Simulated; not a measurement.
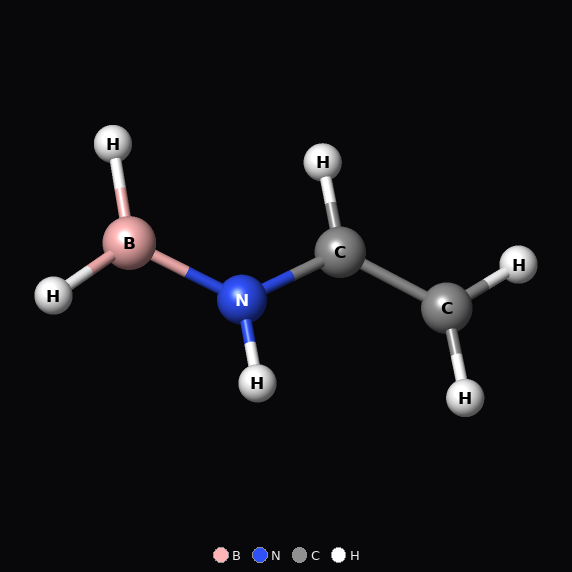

Harmonic vibrations computed with RKS PBE0-D4/def2-TZVP at a stationary point of the same level.

How many imaginary frequencies does it have?

A minimum: no imaginary frequency, and the lowest mode lies at 162 cm⁻¹.

List the wavenumbers.

24 modes: 162, 297, 448, 517, 730, 819, 875, 877, 966, 996, 1023, 1160, 1254, 1324, 1331, 1416, 1517, 1727, 2586, 2677, 3167, 3197, 3268, 3597 cm⁻¹.

Cost: the PBE0-D4/def2-TZVP vibrational analysis behind this (10 atoms in its input) took 56 s of wall time on 4 threads of AMD EPYC 7R43. The host was shared, and the program was a development build.
